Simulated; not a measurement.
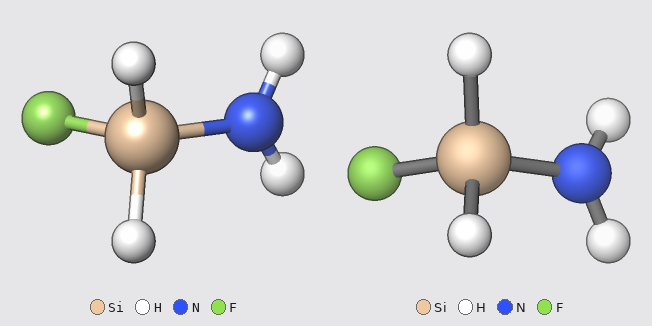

The same structure drawn twice, from different directions.

Computed geometry: PBE0-D4/def2-TZVP optimisation.

Question: Give the formula.

Answer: FH₄NSi, 7 atoms: 1 fluorine, 4 hydrogen, 1 nitrogen and 1 silicon.

Question: How many bonds of each kind are drawn?

Answer: 2 Si–H, 2 N–H, 1 F–Si, 1 N–Si. Sticks follow a distance rule.

Question: Give the symmetry (Schoenflies symbol).

Answer: Cs.

Question: How many atoms are distinct by symmetry?

Answer: 5: 1 Si, 2 H, 1 N, 1 F, 2 H.

The parts below concern this one geometry. Atoms keep their numbers from picture to picture.

### Geometry

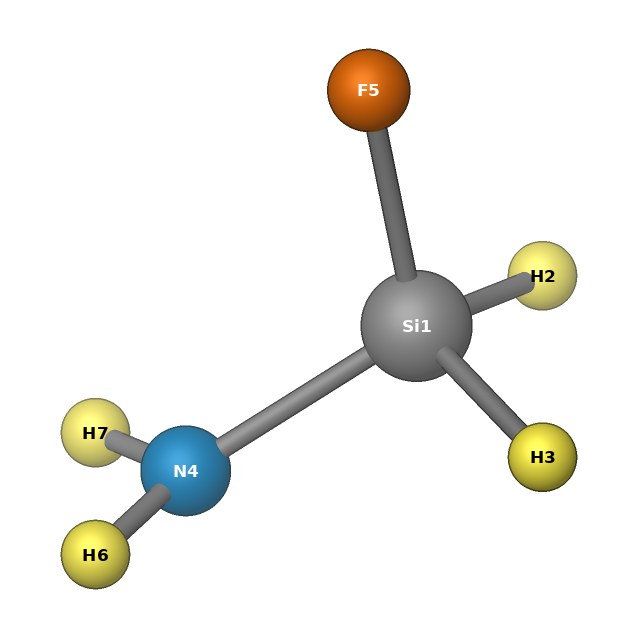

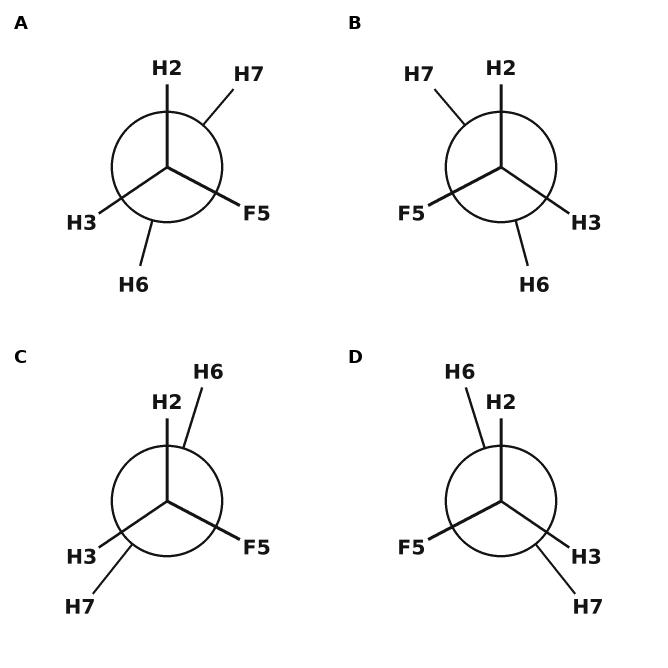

Distant atoms are faded towards the background colour. Bonds that would overlap in a projection are set slightly apart.

Question: Which Newman projection shows the view along Si1–N4, with Si1 in front?

Answer: B. The torsion angle F5–Si1–N4–H6 is −77°, synclinal (gauche).

### Dipole moment

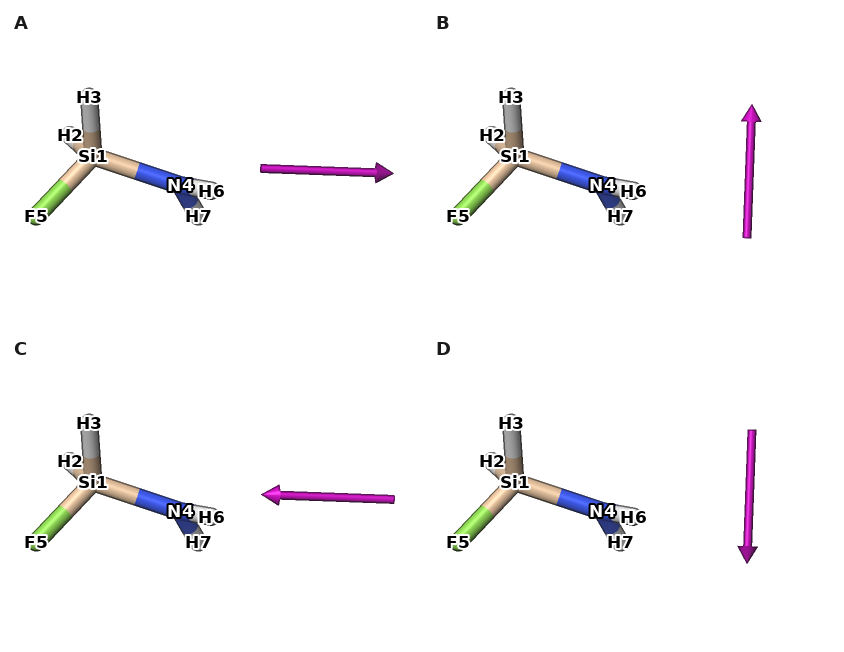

The same molecule four times, each with an arrow. Properties computed with RKS PBE0-D4/def2-TZVP.

Question: Which arrow points along the dipole moment, from the negative to the positive end?

Answer: A. The dipole moment is 1.99 D; it points from the side of F5 to the side of H6, H7 (the outermost atoms at the two ends).

### Vibrations

Harmonic vibrations computed with RKS PBE0-D4/def2-TZVP at a stationary point of the same level.

Question: List the wavenumbers.

Answer: 15 modes: 267, 295, 381, 561, 801, 829, 899, 904, 941, 963, 1585, 2256, 2262, 3616, 3710 cm⁻¹.

### Electronic properties

Method: RKS PBE-D4/def2-TZVPP.

Question: Estimate the dispersion correction.

Answer: −9.1 kJ/mol.

### Charges

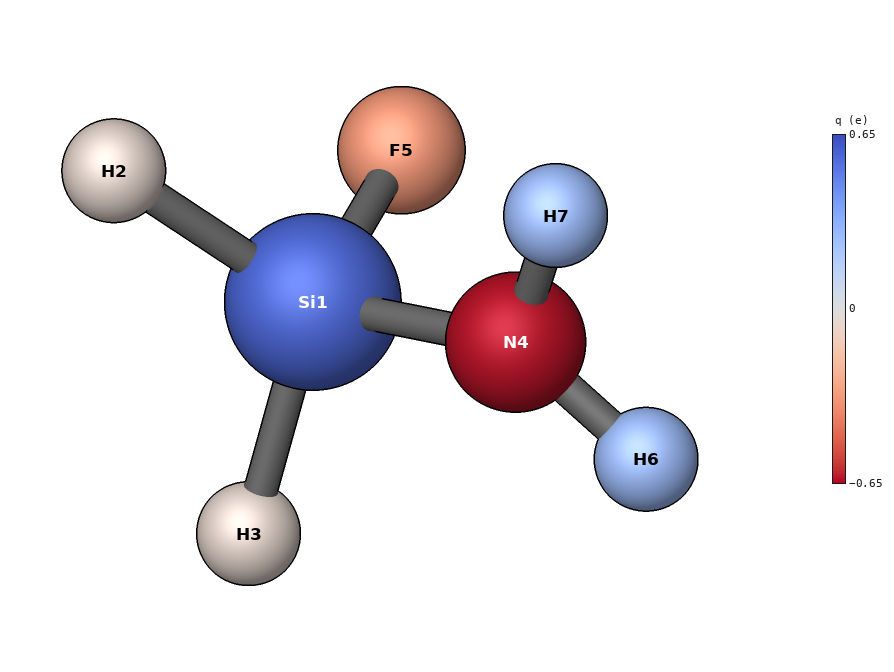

Atoms are coloured by their Mulliken charges. Level of theory: RKS PBE0-D4/def2-TZVP.

Give the Mulliken charges atom by atom.

| atom | value (e) |
| --- | --- |
| Si1 | 0.56 |
| H2 | −0.05 |
| H3 | −0.05 |
| N4 | −0.63 |
| F5 | −0.32 |
| H6 | 0.25 |
| H7 | 0.25 |

Mulliken values depend strongly on the basis set and can even reverse the polarity of a bond.

Wall times with 7 atoms in the input: PBE-D4/def2-TZVPP, 0.75 s; PBE0-D4/def2-TZVP relaxation, 7 s; PBE0-D4/def2-TZVP vibrational analysis, 24 s. They ran on 4 threads of Arm Neoverse V1. Launch command: `dft run in.yaml --threads 4 --pin off --events-out ev --progress --plain --max-ram 9574MiB`. Each time covers all that its run computed. The hosts were shared with other jobs. The program was a development build.
